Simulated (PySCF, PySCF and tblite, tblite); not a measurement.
# C₃H₅BN₂O₂: a path driven as rotation about a bond, and NMR exchange, part 2 of 2

PySCF and tblite. Atoms count from 0.

## Step 7: Shieldings, saddle of leg 1: revPBE/pcSseg-1 in acetonitrile

Job settings and geometry (Å):

```
{"job": {"kind": "nmr", "xc": "revPBE", "basis": "pcSseg-1", "solvent": "acetonitrile", "pop": false}, "charge": 0, "multiplicity": 1}
O     -2.525940     0.566472    -0.519535
B     -1.616438     0.121283     0.364529
O     -2.016859    -0.079846     1.652532
C     -0.124224    -0.097066    -0.104499
C      0.976469     0.759416     0.139281
C      2.052339     0.153595    -0.458173
N      1.586962    -0.988994    -1.002274
N      0.283284    -1.150953    -0.796995
H     -3.404324     0.674195    -0.150585
H     -1.355693    -0.407468     2.258889
H      0.960810     1.689483     0.669623
H      3.081557     0.442061    -0.531225
H      2.102057    -1.682178    -1.521569
```

Output:

```text
coarse grid: 11744 points
cycle   1  E = -401.8165431785  dE =  1.400e+00  |g| = 1.027e+00  |ddm| = 3.438e+00
cycle   2  E = -401.3799448525  dE =  4.366e-01  |g| = 1.809e+00  |ddm| = 2.032e+00
cycle   3  E = -402.0063804504  dE = -6.264e-01  |g| = 1.946e-01  |ddm| = 1.399e+00
cycle   4  E = -402.0133520300  dE = -6.972e-03  |g| = 9.126e-02  |ddm| = 2.251e-01
cycle   5  E = -402.0147788811  dE = -1.427e-03  |g| = 4.235e-02  |ddm| = 9.049e-02
cycle   6  E = -402.0151993413  dE = -4.205e-04  |g| = 8.631e-03  |ddm| = 3.667e-02
cycle   7  E = -402.0152128649  dE = -1.352e-05  |g| = 3.533e-03  |ddm| = 8.481e-03
cycle   8  E = -402.0152151285  dE = -2.264e-06  |g| = 1.287e-03  |ddm| = 3.052e-03
final grid: 116096 points
cycle   9  E = -402.0892939953  dE = -5.068e-05  |g| = 1.598e-02  |ddm| = 4.205e-02
cycle  10  E = -402.0891873069  dE =  1.067e-04  |g| = 2.866e-02  |ddm| = 3.177e-02
cycle  11  E = -402.0893436296  dE = -1.563e-04  |g| = 3.241e-03  |ddm| = 2.012e-02
cycle  12  E = -402.0893459801  dE = -2.351e-06  |g| = 9.618e-04  |ddm| = 2.969e-03
cycle  13  E = -402.0893461662  dE = -1.861e-07  |g| = 2.902e-04  |ddm| = 9.500e-04
cycle  14  E = -402.0893461830  dE = -1.683e-08  |g| = 6.572e-05  |ddm| = 2.560e-04
cycle  15  E = -402.0893461838  dE = -7.980e-10  |g| = 3.197e-05  |ddm| = 7.718e-05
cycle  16  E = -402.0893461841  dE = -2.409e-10  |g| = 8.698e-06  |ddm| = 3.035e-05
converged SCF energy = -402.0893461841

GIAO shielding tensors (ppm)
atom      isotropic    diamagn.    paramagn.     s11        s22        s33       span
  0 O      208.088     385.345    -177.257    102.708    244.061    277.496    174.788
  1 B       70.530     194.025    -123.495     55.495     62.131     93.964     38.469
  2 O      191.865     387.370    -195.505     64.671    250.004    260.920    196.249
  3 C       38.620     255.564    -216.944    -33.644      8.952    140.552    174.197
  4 C       71.932     253.157    -181.225     -6.115     67.420    154.489    160.604
  5 C       56.369     250.677    -194.308    -20.633     44.778    144.963    165.595
  6 N       38.826     325.956    -287.130    -68.479     63.575    121.382    189.861
  7 N      -59.226     327.751    -386.976   -284.993    -74.541    181.857    466.850
  8 H       26.598      28.410      -1.812     21.475     22.111     36.206     14.731
  9 H       26.531      32.486      -5.956     21.439     24.121     34.031     12.592
 10 H       25.183      32.522      -7.339     23.086     25.171     27.292      4.206
 11 H       24.036      30.331      -6.295     22.029     24.847     25.232      3.203
 12 H       21.612      30.914      -9.302     16.088     22.947     25.801      9.714
```

It took 23 s on 1 thread of Intel Xeon Platinum 8488C, shared host; peak memory 0.62 GiB.

In short: HOMO -6.09 eV, LUMO -0.44 eV; dipole 3.40 D.

The fields below are evaluated on a grid from the run's orbitals.

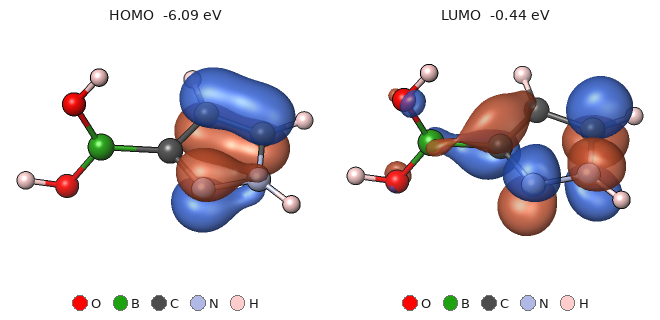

Frontier orbitals at revPBE/pcSseg-1; each surface holds 70 % of the orbital's density, blue and red mark the sign.

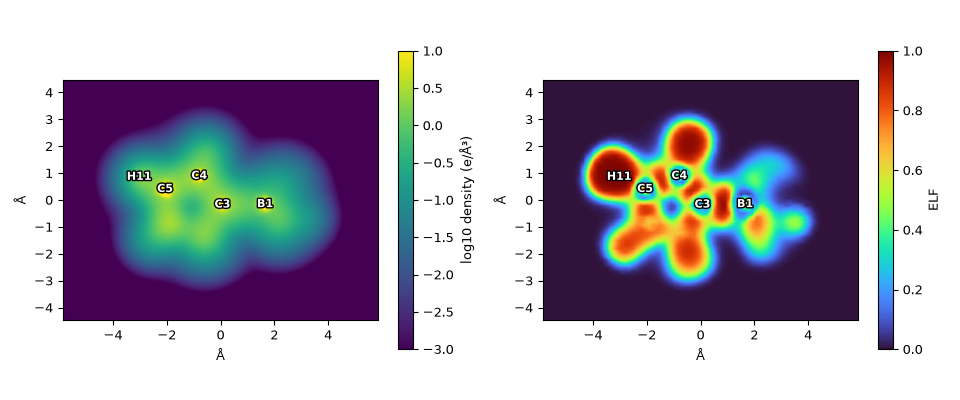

Density (left) and ELF (right) in a plane through or near 5 of the atoms.

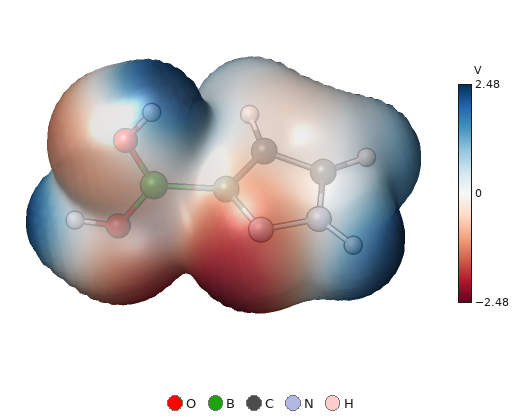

The potential that a unit positive charge feels on the 0.002 e/bohr³ surface, from -2.16 V near N7 to 2.48 V near H12.

## Step 8: Shieldings, end: revPBE/pcSseg-1 in acetonitrile

Job settings and geometry (Å):

```
{"job": {"kind": "nmr", "xc": "revPBE", "basis": "pcSseg-1", "solvent": "acetonitrile", "pop": false}, "charge": 0, "multiplicity": 1}
O     -2.644680    -0.340135    -0.368120
B     -1.628952     0.125249     0.380337
O     -1.933949     0.779832     1.541131
C     -0.143909    -0.086582    -0.082153
C      1.034734     0.337506     0.585882
C      2.075453    -0.077483    -0.203330
N      1.515920    -0.702682    -1.261175
N      0.194192    -0.714990    -1.201358
H     -3.509672    -0.158990     0.002472
H     -1.190072     1.097371     2.048984
H      1.105068     0.870843     1.513233
H      3.136688     0.021941    -0.094550
H      1.986836    -1.132233    -2.042476
```

Output:

```text
coarse grid: 11744 points
cycle   1  E = -401.8200242277  dE =  1.405e+00  |g| = 1.032e+00  |ddm| = 3.453e+00
cycle   2  E = -401.3656074066  dE =  4.544e-01  |g| = 1.834e+00  |ddm| = 2.232e+00
cycle   3  E = -402.0108570049  dE = -6.452e-01  |g| = 2.070e-01  |ddm| = 1.584e+00
cycle   4  E = -402.0187115143  dE = -7.855e-03  |g| = 9.869e-02  |ddm| = 2.371e-01
cycle   5  E = -402.0204419980  dE = -1.730e-03  |g| = 4.374e-02  |ddm| = 9.525e-02
cycle   6  E = -402.0208913267  dE = -4.493e-04  |g| = 9.253e-03  |ddm| = 3.795e-02
cycle   7  E = -402.0209063985  dE = -1.507e-05  |g| = 4.010e-03  |ddm| = 9.252e-03
cycle   8  E = -402.0209094550  dE = -3.056e-06  |g| = 1.351e-03  |ddm| = 3.549e-03
final grid: 116096 points
cycle   9  E = -402.0945987495  dE = -4.837e-05  |g| = 1.608e-02  |ddm| = 4.377e-02
cycle  10  E = -402.0944786543  dE =  1.201e-04  |g| = 2.967e-02  |ddm| = 3.433e-02
cycle  11  E = -402.0946488307  dE = -1.702e-04  |g| = 3.569e-03  |ddm| = 2.257e-02
cycle  12  E = -402.0946517261  dE = -2.895e-06  |g| = 1.034e-03  |ddm| = 3.246e-03
cycle  13  E = -402.0946519415  dE = -2.154e-07  |g| = 2.624e-04  |ddm| = 9.672e-04
cycle  14  E = -402.0946519549  dE = -1.345e-08  |g| = 6.693e-05  |ddm| = 2.325e-04
cycle  15  E = -402.0946519558  dE = -8.673e-10  |g| = 3.139e-05  |ddm| = 7.884e-05
converged SCF energy = -402.0946519558

GIAO shielding tensors (ppm)
atom      isotropic    diamagn.    paramagn.     s11        s22        s33       span
  0 O      223.970     385.596    -161.626    128.212    258.772    284.926    156.714
  1 B       73.957     195.111    -121.154     58.617     73.853     89.402     30.785
  2 O      215.172     388.191    -173.018    102.486    266.567    276.464    173.978
  3 C       40.526     253.448    -212.922    -27.026     13.565    135.038    162.064
  4 C       68.466     254.504    -186.038    -13.188     61.303    157.283    170.471
  5 C       54.809     250.214    -195.405    -22.302     44.649    142.081    164.384
  6 N       33.551     325.627    -292.076    -76.985     58.330    119.309    196.294
  7 N      -70.323     327.306    -397.630   -316.238    -80.175    185.443    501.681
  8 H       26.934      28.669      -1.735     20.892     23.376     36.534     15.643
  9 H       26.246      32.911      -6.665     18.905     24.523     35.309     16.404
 10 H       24.815      32.968      -8.153     22.342     24.560     27.543      5.202
 11 H       23.961      30.298      -6.337     21.824     24.955     25.104      3.280
 12 H       21.364      30.714      -9.350     15.782     22.965     25.347      9.565
```

Wall time 16 s (1 thread of Intel Xeon Platinum 8488C, shared host); peak memory 0.6 GiB.

In short: HOMO -6.17 eV, LUMO -0.95 eV; dipole 4.18 D.

## Step 9: Kinetics and line shapes

Job settings and geometry (Å):

```
{"job": {"smiles": "OB(O)c1cc[nH]n1", "charge": 0, "mult": 1, "motion": "rotation", "what": "aryl or vinyl borane", "atoms": [1, 3], "drives": [{"terms": [["t", [0, 1, 3, 4], 0.25], ["t", [0, 1, 3, 7], 0.25], ["t", [2, 1, 3, 4], 0.25], ["t", [2, 1, 3, 7], 0.25]], "by": 180, "n": 12}], "study": "path", "level": {"kind": "nmr", "xc": "revPBE", "basis": "pcSseg-1", "solvent": "acetonitrile"}, "fields": [80, 500, 800], "first": 1, "seed": 457, "kind": "path"}, "charge": 0, "multiplicity": 1}
O     -2.159417     1.387302     0.460751
B     -1.578571     0.171347     0.545061
O     -2.301580    -0.878993     1.021140
C     -0.088567    -0.009451     0.095386
C      0.827586     0.936653    -0.419812
C      1.986118     0.240034    -0.644102
N      1.740041    -1.035979    -0.274982
N      0.501959    -1.201125     0.169987
H     -3.069737     1.392645     0.759401
H     -1.810144    -1.699661     1.045038
H      0.634866     1.974567    -0.590037
H      2.940100     0.543244    -1.026298
H      2.372958    -1.820095    -0.306831
```

Output:

```text
stationary points (kcal/mol above the start)
  n  kind          group   xTB      DFT    lowest mode
  0  minimum      Cs       0.00     0.00      62.7
  1  saddle       C1       4.50     5.42     -46.7
  2  minimum      Cs       3.58     1.76      16.5

GFN2-xTB energies: T/K, barrier G, reaction G (kcal/mol), k forward, k back (1/s)
 150.00     4.39     3.25    2.5e+06   1.35e+11
 200.00     4.48     3.20   1.05e+08   3.31e+11
 250.00     4.59     3.15   1.02e+09   5.78e+11
 298.15     4.69     3.10    4.5e+09    8.4e+11
 350.00     4.82     3.04   1.42e+10   1.13e+12
 400.00     4.95     2.99   3.29e+10   1.41e+12
 500.00     5.23     2.88   1.08e+11   1.95e+12

revPBE/pcSseg-1 + D3(BJ), IEF-PCM acetonitrile energies: T/K, barrier G, reaction G (kcal/mol), k forward, k back (1/s)
 150.00     5.30     1.43   1.17e+05   1.42e+07
 200.00     5.40     1.38   1.06e+07   3.42e+08
 250.00     5.50     1.33   1.62e+08   2.37e+09
 298.15     5.61     1.28   9.62e+08   8.35e+09
 350.00     5.74     1.22   3.83e+09   2.23e+10
 400.00     5.86     1.17   1.04e+10   4.54e+10
 500.00     6.14     1.06    4.3e+10   1.25e+11
```

Barriers by level (kcal/mol; entropies in cal/(mol K)). Zero-point and thermal terms come from xTB in every row. ΔG‡ leaves symmetry out; the rate counts equivalent paths (a factor of 2); effective ΔG‡, where given, is the barrier that would give that rate by Eyring's equation alone:

| level | ΔE‡ | with zero-point | ΔH‡ | ΔS‡ | ΔG‡ (298 K) | ΔE of reaction | k at 298 K (1/s) | effective ΔG‡ |
| --- | --- | --- | --- | --- | --- | --- | --- | --- |
| GFN2-xTB | 4.50 | 4.23 | 3.77 | -3.1 | 4.69 | 3.58 | 4.5e+09 | 4.28 |
| revPBE/pcSseg-1 + D3(BJ), IEF-PCM acetonitrile | 5.42 | 5.14 | 4.68 | -3.1 | 5.61 | 1.76 | 9.6e+08 | 5.20 |

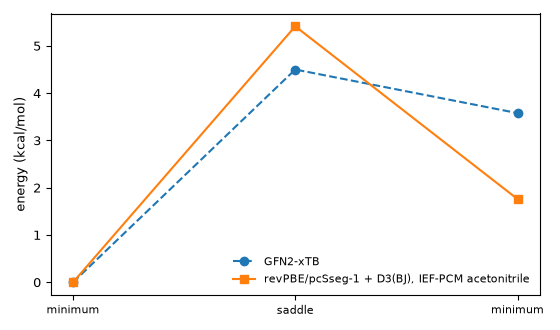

The xTB stationary points, at both levels.

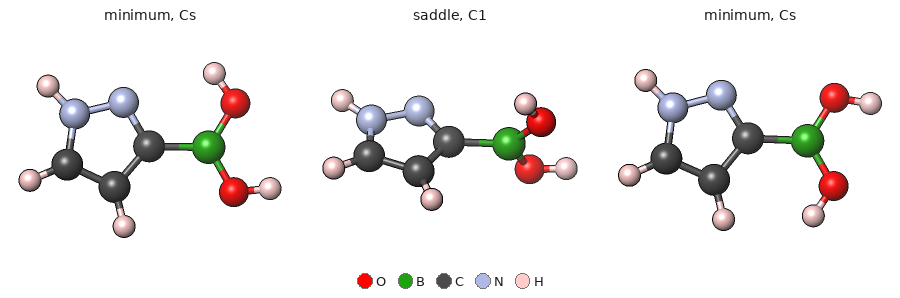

The stationary points in order.

Sites that the driver pairs across this motion, and where their lines would merge (no couplings; faster rotations or exchange between molecules can average them sooner):

| nucleus | sites: shielding (ppm) | proton frequency (MHz) | spread (Hz) | coalescence (K) | lines at 298 K |
| --- | --- | --- | --- | --- | --- |
| ¹³C | C4: 70.0; C4 (end): 68.5 | 800 | 303 | not given | – |
| ¹H | H9: 25.88; H9 (end): 26.25 | 800 | 296 | not given | – |
| ¹³C | C3: 39.2; C3 (end): 40.5 | 800 | 264 | not given | – |
| ¹⁷O | O2: 217.1; O2 (end): 215.2 | 800 | 213 | not given | – |
| ¹⁵N | N7: -68.3; N7 (end): -70.3 | 800 | 167 | not given | – |
| ¹¹B | B1: 73.5; B1 (end): 74.0 | 800 | 114 | not given | – |
| ¹⁵N | N6: 34.5; N6 (end): 33.6 | 800 | 76 | not given | – |
| ¹³C | C5: 54.5; C5 (end): 54.8 | 800 | 63 | not given | – |

A dash: the driver gave no coalescence for this row (it judged the minor form too scarce).

Rows that set an atom against itself at the end compare its shielding in the two forms.

Lines of quadrupolar nuclei are broad, so their coalescence could hardly be seen.

## Step 10: Results

What follows sums up all 2 parts.

| quantity | value |
| --- | --- |
| barrier (revPBE/pcSseg-1 + D3(BJ), IEF-PCM acetonitrile) | ΔE‡ 5.4, ΔG‡(298 K) 5.6 kcal/mol |
| barrier (GFN2-xTB) | ΔE‡ 4.5 kcal/mol |
| rate at 298 K | 9.6e+08 s⁻¹ |
| end of the path | 1.8 kcal/mol from the start |

The barrier is 5.4 kcal/mol at the DFT level (xTB: 4.5); with thermal terms and the count of paths the DFT value gives a rate of 9.6e+08 s⁻¹ at 298 K. An error of 1.4 kcal/mol changes that rate tenfold.
